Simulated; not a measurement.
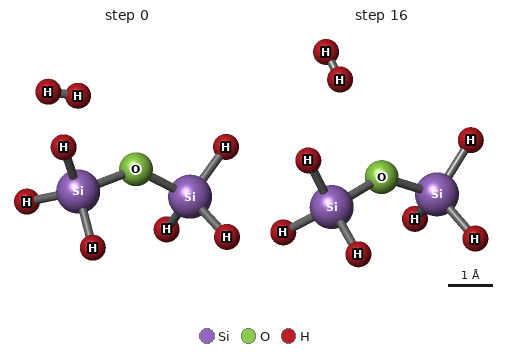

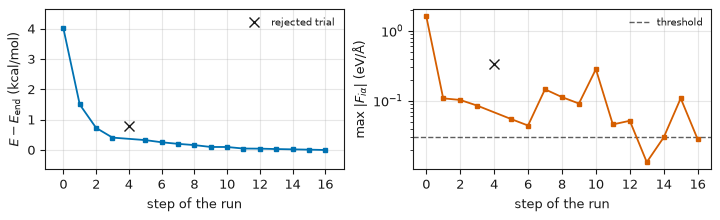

First and last geometry of a relaxation of Si2H8O, with the history of the run. A ball-and-stick model, seen at a tilt.

The run was meant to prepare an end point of a later path (reaction) calculation, from a guessed geometry; whether the relaxed structure still is that end point isn't judged here.

Method: RKS PBE/def2-SVP. Settings: no spin polarisation; force threshold 0.03 eV/Å; at most 50 steps.

### What do the curves and the structures tell?

It converged. An H atom moves most after the best rigid fit: 1.32 Å. By element the largest moves are H 1.32 Å, Si 0.42 Å, O 0.28 Å. Some distances before and after: H–H 0.722 → 0.770 Å. Over 15 accepted moves (16 points after the start) the energy falls by 4.02 kcal/mol. Largest force component: 1.6 eV/Å at the start, 0.028 eV/Å at the end. The line search rejected the trial step at point 4 of the run, counted from 0. The forces were under the threshold at step 13 (counted from 0), but the run went on from there.

Limits of the set-up: the start holds two separate molecules, 2.2 Å apart at their closest, whose relative position is a soft coordinate and is computed without a dispersion correction.

A run of the PBE/def2-SVP relaxation behind this (11 atoms in its input) took 24 s of wall time on 2 threads of Arm Neoverse V1, with a peak memory of 0.12 GiB. Command: `dft run input.yaml --threads 2 --pin off --max-ram 3072MiB --backend cpu --events-out ev --progress --plain --runs-dir out`. The host was shared, and the program was a development build.
